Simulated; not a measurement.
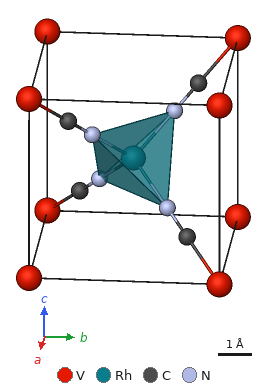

This is the input geometry for a relaxation of solid VRhC$_{4}$N$_{4}$ (a generated structure, set up in P-43m) (coarse preliminary run). Style: polyhedral. Shown: the cell of the calculation, from a free direction.

All numbers below come from DFT PBE, scalar-relativistic, plane waves, PAW.

The input:
```yaml
crystal:
  lattice:
    - [5.88262189, 0.0, 0.0]
    - [0.0, 5.88262189, 0.0]
    - [0.0, 0.0, 5.88262189]
  atoms:
    - { symbol: V, position: [0.0, 0.0, 0.0], spin: 2.0 }
    - { symbol: Rh, position: [0.5, 0.5, 0.5], spin: 1.0 }
    - { symbol: C, position: [0.18814408, 0.18814408, 0.18814408] }
    - { symbol: C, position: [0.18814408, 0.81185592, 0.81185592] }
    - { symbol: C, position: [0.81185592, 0.18814408, 0.81185592] }
    - { symbol: C, position: [0.81185592, 0.81185592, 0.18814408] }
    - { symbol: "N", position: [0.3029738, 0.3029738, 0.3029738] }
    - { symbol: "N", position: [0.3029738, 0.6970262, 0.6970262] }
    - { symbol: "N", position: [0.6970262, 0.3029738, 0.6970262] }
    - { symbol: "N", position: [0.6970262, 0.6970262, 0.3029738] }
basis:
  ecutwfc: 420
kpoints:
  mp_grid: { grid: [4, 4, 4] }
hamiltonian:
  xc: pbe
scf:
  occupations: { method: gaussian, width: 0.1 }
  lower_state_search: "off"
output:
  forces: true
  stress: true
  eigenvalues: true
  populations: true
magnetization:
  spin_polarized: true
relax:
  adjacent_minimum: "off"
  f_tol: 0.04
  max_steps: 70
  cell: { stress_tol: 0.4 }
```

Run as
```bash
dft run input.yaml --threads 1 --pin off --max-ram 2560MiB --backend cpu --events-out ev --progress --plain --runs-dir out
```

Q: Where does the relaxation end?

A: The energy falls by 15.1 meV per atom in 2 accepted moves (3 points after the start). The largest force component goes from 1.3 to 0.027 eV/Å. Pressure: 2.43 GPa at the start and 0.14 GPa at the end. The SCF was repeated once at an unchanged geometry on a basis and grid sized afresh for the cell, which shifted the energy by 0.1 meV per atom at most. The largest moves relative to the cell, 0.049 Å, are those of N7, N8, N9 and N10. N8 goes along [1 −1 −1]. Largest moves by element: N 0.049 Å, C 0.032 Å. V and Rh stay in place. The drawn cell changes as follows: a = b = c 5.883 → 5.887 Å (+0.1 %); the volume changes by +0.2 %. Some distances before and after: Rh2–N10 2.008 → 1.960 Å, V1–C3 1.917 → 1.950 Å, C3–N7 1.170 → 1.188 Å. The space group stays P-43m (No. 215). The program noted that the starting moments weren't kept. The run may lie on a higher electronic state than the lowest, so the end point isn't shown to be the ground-state structure. Cost: 33 s on 1 thread of AMD EPYC 9R45 96-Core Processor (Zen 5), on a shared host, peak memory 0.58 GiB.

The structure at the end:

```xyz
10
Lattice="5.8873 0.0000 0.0000 0.0000 5.8873 0.0000 0.0000 0.0000 5.8873" Properties=species:S:1:pos:R:3 pbc="T T T"
V     5.8873    5.8873    5.8873
Rh    2.9436    2.9436    2.9436
C     1.1260    1.1260    1.1260
C     1.1260    4.7613    4.7613
C     4.7613    1.1260    4.7613
C     4.7613    4.7613    1.1260
N     1.8118    1.8118    1.8118
N     1.8118    4.0755    4.0755
N     4.0755    1.8118    4.0755
N     4.0755    4.0755    1.8118
```
